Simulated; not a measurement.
# Geometry relaxation of K₆Sn₂Ta₈O₂₄ (part 1 of 2)

System: K₆Sn₂Ta₈O₂₄ (defect cell, 40 atoms in the cell).
Method: DFT, PBEsol, PAW, plane waves.

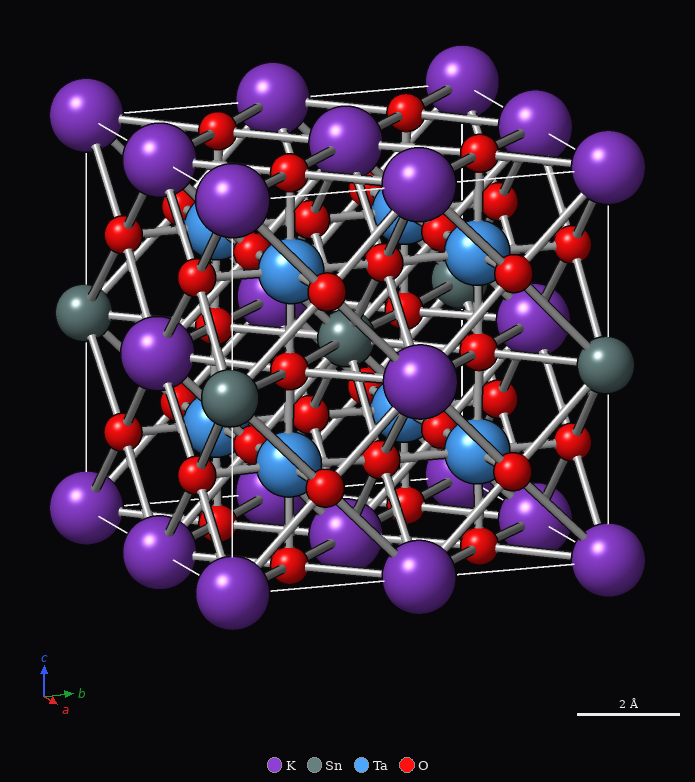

**Figure 1.** The structure as given in the input (ball-and-stick view of the cell of the calculation, seen slightly off an axis).

## Input file
```yaml
crystal:
  lattice:
    - [7.970878, 0.000000, 0.000000]
    - [0.000000, 7.970878, 0.000000]
    - [0.000000, 0.000000, 7.970878]
  atoms:
    - { symbol: K, position: [0.994172, 0.003212, 0.001151] }
    - { symbol: K, position: [0.997644, 0.497928, 0.000704] }
    - { symbol: K, position: [0.001616, 0.499967, 0.499212] }
    - { symbol: K, position: [0.503765, 0.999718, 0.998143] }
    - { symbol: K, position: [0.496133, 0.997358, 0.504004] }
    - { symbol: K, position: [0.496733, 0.498180, 0.997637] }
    - { symbol: Sn, position: [0.997076, 0.995441, 0.499213] }
    - { symbol: Sn, position: [0.496617, 0.499265, 0.501072] }
    - { symbol: Ta, position: [0.252643, 0.247152, 0.249089] }
    - { symbol: Ta, position: [0.252051, 0.250481, 0.751664] }
    - { symbol: Ta, position: [0.252471, 0.746509, 0.245031] }
    - { symbol: Ta, position: [0.253299, 0.749339, 0.749186] }
    - { symbol: Ta, position: [0.747181, 0.248533, 0.255402] }
    - { symbol: Ta, position: [0.754515, 0.251992, 0.749183] }
    - { symbol: Ta, position: [0.747536, 0.749798, 0.246477] }
    - { symbol: Ta, position: [0.749299, 0.749071, 0.752523] }
    - { symbol: O, position: [0.251098, 0.252923, 0.996542] }
    - { symbol: O, position: [0.250503, 0.244642, 0.500549] }
    - { symbol: O, position: [0.250466, 0.753702, 0.000455] }
    - { symbol: O, position: [0.248114, 0.749583, 0.496381] }
    - { symbol: O, position: [0.745814, 0.251120, 0.997236] }
    - { symbol: O, position: [0.752337, 0.248797, 0.494874] }
    - { symbol: O, position: [0.750466, 0.755064, 0.005138] }
    - { symbol: O, position: [0.750270, 0.753343, 0.500692] }
    - { symbol: O, position: [0.999346, 0.247844, 0.249829] }
    - { symbol: O, position: [0.004027, 0.250631, 0.749865] }
    - { symbol: O, position: [0.000758, 0.746143, 0.249700] }
    - { symbol: O, position: [0.996378, 0.750542, 0.752822] }
    - { symbol: O, position: [0.497998, 0.250498, 0.251347] }
    - { symbol: O, position: [0.502996, 0.248365, 0.742786] }
    - { symbol: O, position: [0.499409, 0.749255, 0.248623] }
    - { symbol: O, position: [0.499028, 0.749668, 0.751489] }
    - { symbol: O, position: [0.251663, 0.000144, 0.250172] }
    - { symbol: O, position: [0.252791, 0.000676, 0.753131] }
    - { symbol: O, position: [0.248727, 0.498726, 0.252259] }
    - { symbol: O, position: [0.249576, 0.499992, 0.749236] }
    - { symbol: O, position: [0.750740, 0.002436, 0.248884] }
    - { symbol: O, position: [0.750000, 0.002528, 0.751680] }
    - { symbol: O, position: [0.745708, 0.493938, 0.246032] }
    - { symbol: O, position: [0.747003, 0.501670, 0.747044] }
  symmetry: { detect: false }
kpoints:
  mp_grid: { grid: [1, 1, 1], shift: [0.25, 0.25, 0.25] }
hamiltonian:
  xc: pbesol
scf:
  occupations: { method: fermi_dirac, width: 0.01 }
relax:
  f_tol: 0.03
  max_steps: 80
  escape_saddle: false
  adjacent_minimum: "off"
output:
  forces: true
  eigenvalues: true
  populations: true
```

Command:
```bash
dft run in.yaml --threads 8 --pin off --max-ram 13300MiB --runs-dir r --events-out ev --progress --plain
```

## The program's output
```
Pseudopotentials: kind: paw
Functional definition: PBEsol
  exchange = pbesol_x
  correlation = pbesol_c
Crystal: 40 atoms, lattice volume = 506.429 Å³
Basis set: ecut = 420 eV, 9843 PW (Γ), exchange–correlation on 108×108×108 points (8 copies of the dense FFT grid, shifted against one another)
Bands: 205, of which v1, the nominal top of the filled ones, is band 165 counted from 1 (164 counted from 0)
Symmetry: 1 space group operations
k-points: 1
Non-local potential: K, projectors of the file, l = 0: 3, l = 1: 2, l = 2: 2
Non-local potential: Sn, projectors of the file, l = 0: 2, l = 1: 2, l = 2: 2, l = 3: 2
Non-local potential: Ta, projectors of the file, l = 0: 3, l = 1: 2, l = 2: 2, l = 3: 1
Non-local potential: O, projectors of the file, l = 0: 2, l = 1: 2, l = 2: 1
PAW form: soft (Blöchl's): semilocal exchange-correlation on the pseudo side does not see the compensation charge
PAW frozen core: K, regenerated for the run's functional, and the local potential with it (the file was generated under x = pbe(κ = 0.804, μ = 0.2195149727645171), c = pbe(β = 0.06672455060314922))
PAW frozen core: Sn, regenerated for the run's functional, and the local potential with it (the file was generated under x = pbe(κ = 0.804, μ = 0.2195149727645171), c = pbe(β = 0.06672455060314922))
PAW frozen core: Ta, regenerated for the run's functional, and the local potential with it (the file was generated under x = pbe(κ = 0.804, μ = 0.2195149727645171), c = pbe(β = 0.06672455060314922))
PAW frozen core: O, regenerated for the run's functional, and the local potential with it (the file was generated under x = pbe(κ = 0.804, μ = 0.2195149727645171), c = pbe(β = 0.06672455060314922))
PAW one-centre angular grid: K, 110 points (default); XC on 64 Gauss nodes
PAW one-centre angular grid: Sn, 590 points (default); XC on 64 Gauss nodes
PAW one-centre angular grid: Ta, 590 points (default); XC on 64 Gauss nodes
PAW one-centre angular grid: O, 110 points (default); XC on 64 Gauss nodes
Initial density: superposition of atomic densities (neutral atoms: chi_scale 0, normalization atom), corrected by the library's trained network
Initial wavefunctions: pseudopotential atomic-orbital guess
Functional: x = pbesol(κ = 0.804, μ = 0.12345679012345678), c = pbesol(β = 0.046)
SCF iter   1: F=—  HF=-112949.150106 eV  |F-HF|=—  |Δ(HF+E_count)|=         —  Δρ=2.26e-2  dr2=2.53e0  ethr=1.77e-3  ⟨swp⟩=6.0  Hψ=845  notcnv=0  defer=2
preconditioner: auto → Resta (q_TF=auto, 2.540 Å⁻¹)  ε∞=4.9  [insulator: Δε(μ)=0.087 eV  Ē_g=13.382 eV  σ=0.010 eV  W_gap=0.98  n_scr=146 (ndim 8)  ℏωp=26.3 eV  f_vac=0.009  D(μ)=5.01/eV (n_scr^D=18)  ε∞_Penn≈4.9]
SCF iter   2: F=—  HF=-112948.657285 eV  |F-HF|=—  |Δ(HF+E_count)|=   4.93e-1  Δρ=7.83e-3  dr2=3.75e-1  ethr=7.66e-4  ⟨swp⟩=3.0  Hψ=347  notcnv=0  defer=31
SCF iter   3: F=—  HF=-112948.574141 eV  |F-HF|=—  |Δ(HF+E_count)|=   8.31e-2  Δρ=1.86e-3  dr2=3.13e-2  ethr=1.13e-4  ⟨swp⟩=2.0  Hψ=256  notcnv=0  defer=31
SCF iter   4: F=—  HF=-112948.569411 eV  |F-HF|=—  |Δ(HF+E_count)|=   4.73e-3  Δρ=9.53e-4  dr2=4.01e-3  ethr=9.48e-6  ⟨swp⟩=2.0  Hψ=255  notcnv=0  defer=31
SCF iter   5: F=—  HF=-112948.573699 eV  |F-HF|=—  |Δ(HF+E_count)|=   4.29e-3  Δρ=2.27e-4  dr2=6.69e-4  ethr=1.22e-6  ⟨swp⟩=2.0  Hψ=267  notcnv=0  defer=31
SCF iter   6: F=—  HF=-112948.573676 eV  |F-HF|=—  |Δ(HF+E_count)|=   2.31e-5  Δρ=8.79e-5  dr2=7.47e-5  ethr=2.03e-7  ⟨swp⟩=2.0  Hψ=240  notcnv=0  defer=31
SCF iter   7: F=-112948.573664 eV  HF=-112948.573672 eV  |F-HF|=7.24e-6  |Δ(HF+E_count)|=   4.08e-6  Δρ=2.70e-5  dr2=8.86e-6  ethr=6.82e-9  ⟨swp⟩=12.0  Hψ=1030  notcnv=0
SCF 1 converged in 7 iterations: F = -112948.573664 eV  dr2 = 8.86e-6
  greatest PAW one-centre occupation: 1.000 electrons in one spin orbital (limit 2), on the Ta atom at site 12 (counted from 0), in its partial waves of l = 0
relax step   1: F+E_penalty+E_count = -112948.57366437 eV  Δ(F+E_penalty+E_count) = +0.000e0 eV  max|allowed force component| = 2.207e0 eV/Å  Δτ_max = 0.0000 Å  (7 SCF iters, dr2 threshold 2.25e-5 eV, accepted)
Initial density: handed on by an earlier stage of this run
Initial wavefunctions: those handed on with the density
iter 1 solved again at ethr=5.00e-4 eV; its pass at ethr=3.10e-3 eV (dr2=1.65e0 eV) is discarded
SCF iter   1: F=—  HF=-112949.013958 eV  |F-HF|=—  |Δ(HF+E_count)|=         —  Δρ=1.22e-2  dr2=1.59e0  ethr=5.00e-4  ⟨swp⟩=1.0  Hψ=638  notcnv=0  defer=31
preconditioner: auto → Resta (q_TF=auto, 2.540 Å⁻¹)  ε∞=4.7  [insulator: Δε(μ)=0.060 eV  Ē_g=13.607 eV  σ=0.010 eV  W_gap=0.90  n_scr=146 (ndim 8)  ℏωp=26.3 eV  f_vac=0.008  D(μ)=20.07/eV (n_scr^D=170)  ε∞_Penn≈4.7]
SCF iter   2: F=—  HF=-112948.898969 eV  |F-HF|=—  |Δ(HF+E_count)|=   1.15e-1  Δρ=5.28e-3  dr2=9.82e-2  ethr=4.83e-4  ⟨swp⟩=3.0  Hψ=185  notcnv=0  defer=31
SCF iter   3: F=—  HF=-112948.884681 eV  |F-HF|=—  |Δ(HF+E_count)|=   1.43e-2  Δρ=2.18e-3  dr2=2.81e-2  ethr=2.98e-5  ⟨swp⟩=2.0  Hψ=307  notcnv=0  defer=31
SCF iter   4: F=—  HF=-112948.880216 eV  |F-HF|=—  |Δ(HF+E_count)|=   4.46e-3  Δρ=5.44e-4  dr2=1.72e-3  ethr=8.51e-6  ⟨swp⟩=3.0  Hψ=277  notcnv=0  defer=31
SCF iter   5: F=—  HF=-112948.880068 eV  |F-HF|=—  |Δ(HF+E_count)|=   1.48e-4  Δρ=2.11e-4  dr2=3.44e-4  ethr=5.20e-7  ⟨swp⟩=2.0  Hψ=261  notcnv=0  defer=31
SCF iter   6: F=-112948.880037 eV  HF=-112948.880069 eV  |F-HF|=3.15e-5  |Δ(HF+E_count)|=   8.22e-7  Δρ=9.25e-5  dr2=6.00e-5  ethr=3.03e-8  ⟨swp⟩=11.0  Hψ=1032  notcnv=0
SCF 2 converged in 6 iterations: F = -112948.880037 eV  dr2 = 6.00e-5
  greatest PAW one-centre occupation: 1.000 electrons in one spin orbital (limit 2), on the Ta atom at site 13 (counted from 0), in its partial waves of l = 0
relax step   2: F+E_penalty+E_count = -112948.88003747 eV  Δ(F+E_penalty+E_count) = -3.064e-1 eV  max|allowed force component| = 4.832e-1 eV/Å  Δτ_max = 0.1100 Å  (6 SCF iters, dr2 threshold 1.00e-4 eV, accepted)
SCF iter   1: F=—  HF=-112948.985679 eV  |F-HF|=—  |Δ(HF+E_count)|=         —  Δρ=3.21e-3  dr2=9.58e-2  ethr=6.27e-4  ⟨swp⟩=4.0  Hψ=407  notcnv=0  defer=31
preconditioner: auto → Resta (q_TF=auto, 2.540 Å⁻¹)  ε∞=4.7  [insulator: Δε(μ)=0.068 eV  Ē_g=13.602 eV  σ=0.010 eV  W_gap=0.93  n_scr=146 (ndim 8)  ℏωp=26.3 eV  f_vac=0.008  D(μ)=14.57/eV (n_scr^D=92)  ε∞_Penn≈4.7]
SCF iter   2: F=—  HF=-112948.976151 eV  |F-HF|=—  |Δ(HF+E_count)|=   9.53e-3  Δρ=1.37e-3  dr2=1.13e-2  ethr=2.90e-5  ⟨swp⟩=2.0  Hψ=240  notcnv=0  defer=31
relax step   3: F+E_penalty+E_count = -112948.97869909 eV  Δ(F+E_penalty+E_count) = -9.866e-2 eV  max|allowed force component| = 4.300e-1 eV/Å  Δτ_max = 0.0785 Å  (6 SCF iters, dr2 threshold 1.46e-5 eV, accepted)
preconditioner: auto → Resta (q_TF=auto, 2.540 Å⁻¹)  ε∞=4.7  [insulator: Δε(μ)=0.086 eV  Ē_g=13.635 eV  σ=0.010 eV  W_gap=0.97  n_scr=146 (ndim 8)  ℏωp=26.3 eV  f_vac=0.010  D(μ)=6.26/eV (n_scr^D=26)  ε∞_Penn≈4.7]
relax step   4: F+E_penalty+E_count = -112949.11362773 eV  Δ(F+E_penalty+E_count) = -1.349e-1 eV  max|allowed force component| = 5.015e-1 eV/Å  Δτ_max = 0.1958 Å  (6 SCF iters, dr2 threshold 1.16e-5 eV, accepted)
preconditioner: auto → Resta (q_TF=auto, 2.540 Å⁻¹)  ε∞=4.7  [insulator: Δε(μ)=0.077 eV  Ē_g=13.631 eV  σ=0.010 eV  W_gap=0.96  n_scr=146 (ndim 8)  ℏωp=26.3 eV  f_vac=0.009  D(μ)=8.92/eV (n_scr^D=56)  ε∞_Penn≈4.7]
relax step   5: F+E_penalty+E_count = -112949.14985157 eV  Δ(F+E_penalty+E_count) = -3.622e-2 eV  max|allowed force component| = 3.744e-1 eV/Å  Δτ_max = 0.0443 Å  (6 SCF iters, dr2 threshold 1.00e-4 eV, accepted)
preconditioner: auto → Resta (q_TF=auto, 2.540 Å⁻¹)  ε∞=4.7  [insulator: Δε(μ)=0.085 eV  Ē_g=13.639 eV  σ=0.010 eV  W_gap=0.97  n_scr=146 (ndim 8)  ℏωp=26.3 eV  f_vac=0.010  D(μ)=5.78/eV (n_scr^D=26)  ε∞_Penn≈4.7]
relax step   6: F+E_penalty+E_count = -112949.18580869 eV  Δ(F+E_penalty+E_count) = -3.596e-2 eV  max|allowed force component| = 1.822e-1 eV/Å  Δτ_max = 0.0555 Å  (6 SCF iters, dr2 threshold 7.81e-5 eV, accepted)
preconditioner: auto → Resta (q_TF=auto, 2.540 Å⁻¹)  ε∞=4.7  [insulator: Δε(μ)=0.099 eV  Ē_g=13.660 eV  σ=0.010 eV  W_gap=0.99  n_scr=146 (ndim 8)  ℏωp=26.3 eV  f_vac=0.010  D(μ)=3.13/eV (n_scr^D=6)  ε∞_Penn≈4.7]
relax step   7: F+E_penalty+E_count = -112949.21034826 eV  Δ(F+E_penalty+E_count) = -2.454e-2 eV  max|allowed force component| = 1.855e-1 eV/Å  Δτ_max = 0.0784 Å  (6 SCF iters, dr2 threshold 7.87e-6 eV, accepted)
preconditioner: auto → Resta (q_TF=auto, 2.540 Å⁻¹)  ε∞=4.7  [insulator: Δε(μ)=0.109 eV  Ē_g=13.657 eV  σ=0.010 eV  W_gap=0.99  n_scr=146 (ndim 8)  ℏωp=26.3 eV  f_vac=0.010  D(μ)=1.74/eV (n_scr^D=6)  ε∞_Penn≈4.7]
relax step   8: F+E_penalty+E_count = -112949.25258985 eV  Δ(F+E_penalty+E_count) = -4.224e-2 eV  max|allowed force component| = 1.104e-1 eV/Å  Δτ_max = 0.1614 Å  (6 SCF iters, dr2 threshold 8.15e-6 eV, accepted)
preconditioner: auto → Resta (q_TF=auto, 2.540 Å⁻¹)  ε∞=4.7  [insulator: Δε(μ)=0.113 eV  Ē_g=13.670 eV  σ=0.010 eV  W_gap=0.99  n_scr=146 (ndim 8)  ℏωp=26.3 eV  f_vac=0.010  D(μ)=1.44/eV (n_scr^D=0)  ε∞_Penn≈4.7]
relax step   9: F+E_penalty+E_count = -112949.25438900 eV  Δ(F+E_penalty+E_count) = -1.799e-3 eV  max|allowed force component| = 1.947e-1 eV/Å  Δτ_max = 0.0365 Å  (6 SCF iters, dr2 threshold 4.32e-6 eV, accepted)
preconditioner: auto → Resta (q_TF=auto, 2.540 Å⁻¹)  ε∞=4.7  [insulator: Δε(μ)=0.115 eV  Ē_g=13.667 eV  σ=0.010 eV  W_gap=0.99  n_scr=146 (ndim 8)  ℏωp=26.3 eV  f_vac=0.010  D(μ)=1.31/eV (n_scr^D=0)  ε∞_Penn≈4.7]
relax step  10: F+E_penalty+E_count = -112949.26075704 eV  Δ(F+E_penalty+E_count) = -6.368e-3 eV  max|allowed force component| = 8.669e-2 eV/Å  Δτ_max = 0.0184 Å  (6 SCF iters, dr2 threshold 1.34e-5 eV, accepted)
preconditioner: auto → Resta (q_TF=auto, 2.540 Å⁻¹)  ε∞=4.7  [insulator: Δε(μ)=0.116 eV  Ē_g=13.660 eV  σ=0.010 eV  W_gap=0.99  n_scr=146 (ndim 8)  ℏωp=26.3 eV  f_vac=0.009  D(μ)=1.22/eV (n_scr^D=0)  ε∞_Penn≈4.7]
relax step  11: F+E_penalty+E_count = -112949.26144594 eV  Δ(F+E_penalty+E_count) = -6.889e-4 eV  max|allowed force component| = 7.332e-2 eV/Å  Δτ_max = 0.0209 Å  (6 SCF iters, dr2 threshold 1.49e-6 eV, accepted)
preconditioner: auto → Resta (q_TF=auto, 2.540 Å⁻¹)  ε∞=4.7  [insulator: Δε(μ)=0.115 eV  Ē_g=13.662 eV  σ=0.010 eV  W_gap=0.99  n_scr=146 (ndim 8)  ℏωp=26.3 eV  f_vac=0.010  D(μ)=1.27/eV (n_scr^D=0)  ε∞_Penn≈4.7]
SCF iter   2: F=—  HF=-112949.257882 eV  |F-HF|=—  |Δ(HF+E_count)|=   1.99e-4  Δρ=2.26e-4  dr2=2.17e-4  ethr=3.76e-7  ⟨swp⟩=1.0  Hψ=236  notcnv=0  defer=29
SCF iter   3: F=—  HF=-112949.262148 eV  |F-HF|=—  |Δ(HF+E_count)|=   4.27e-3  Δρ=6.64e-5  dr2=4.93e-5  ethr=6.58e-8  ⟨swp⟩=2.0  Hψ=332  notcnv=0  defer=29
SCF iter   4: F=—  HF=-112949.262146 eV  |F-HF|=—  |Δ(HF+E_count)|=   2.58e-6  Δρ=1.88e-5  dr2=2.10e-6  ethr=1.49e-8  ⟨swp⟩=1.0  Hψ=176  notcnv=0  defer=29
iter 5 did not close the SCF: its close was put off for the readings that it lacked (scf_convergence_deferred on its scf_iter line)
SCF iter   5: F=-112949.262145 eV  HF=-112949.262145 eV  |F-HF|=1.65e-7  |Δ(HF+E_count)|=   1.23e-7  Δρ=5.07e-6  dr2=2.62e-7  ethr=6.38e-10  ⟨swp⟩=2.0  Hψ=253  notcnv=0  defer=29
SCF iter   6: F=-112949.262145 eV  HF=-112949.262145 eV  |F-HF|=9.02e-9  |Δ(HF+E_count)|=   1.12e-8  Δρ=1.50e-6  dr2=1.78e-8  ethr=7.93e-11  ⟨swp⟩=9.0  Hψ=734  notcnv=0
SCF 12 converged in 6 iterations: F = -112949.262145 eV  dr2 = 1.78e-8
relax step  12: F+E_penalty+E_count = -112949.26214539 eV  Δ(F+E_penalty+E_count) = -6.995e-4 eV  max|allowed force component| = 2.912e-2 eV/Å  Δτ_max = 0.0069 Å  (6 SCF iters, dr2 threshold 1.07e-6 eV, accepted)
iter 1 solved again at ethr=9.10e-11 eV; its pass at ethr=3.10e-3 eV (dr2=3.00e-7 eV) is discarded
```

A run of the PBEsol relaxation behind this (40 atoms in its input) took 26 s of wall time on 8 threads of Intel Xeon 6975P-C. The host was shared with other jobs. The program was a development build.
